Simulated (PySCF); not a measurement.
```xyz
6

N     0.0370    0.1754    0.2521
H    -0.2320    1.1317    0.0548
H    -0.5942   -0.4243   -0.2655
H     0.9612    0.0421   -0.1406
N    -1.4948   -2.9256   -0.3660
N    -1.5777   -3.9675   -0.0595
```

Geometry: PBE0-D3(BJ)/def2-TZVPD.

These are results of PySCF 2.14.0, wB97M-D3(BJ)/def2-TZVPD, SCF density, gas phase, not measurements.

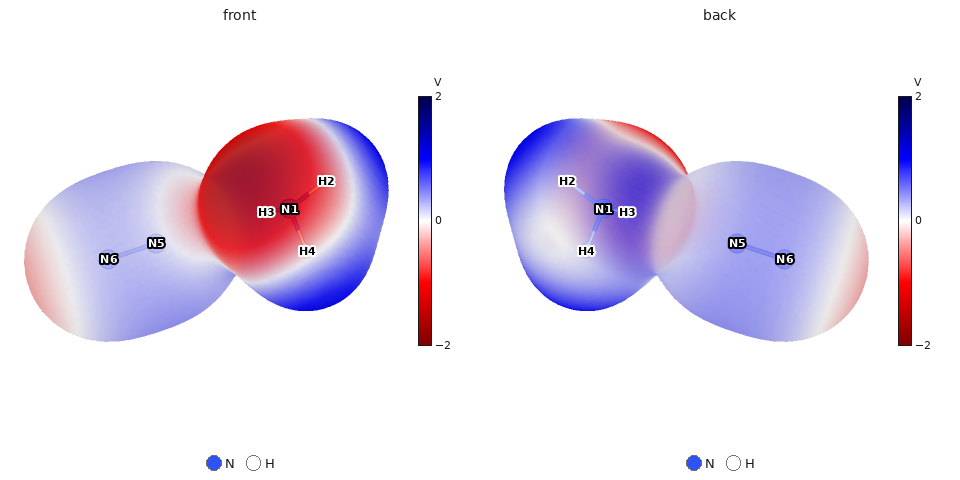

NH$_{3}$···N$_{2}$. The electrostatic potential painted on the density surface at 0.001 e/bohr³, seen from the front and from behind; red is negative and blue positive.

**Which sites attract a positive test charge, and which a negative one?**

A positive charge is drawn to the negative regions and a negative charge to the positive ones. The most negative region (about −1.6 V) lies over N1, the most positive (about +1.0 V) over H2 and H4. N1 is a likely acceptor of a hydrogen bond.

**How polar is the complex by this calculation?**

Its dipole moment is 1.48 D.

The PySCF run behind this (6 atoms in its input) needed 22 s of wall time on one thread of Arm Neoverse N1, with a peak memory of 0.65 GiB. The host was shared, so the time is rough.
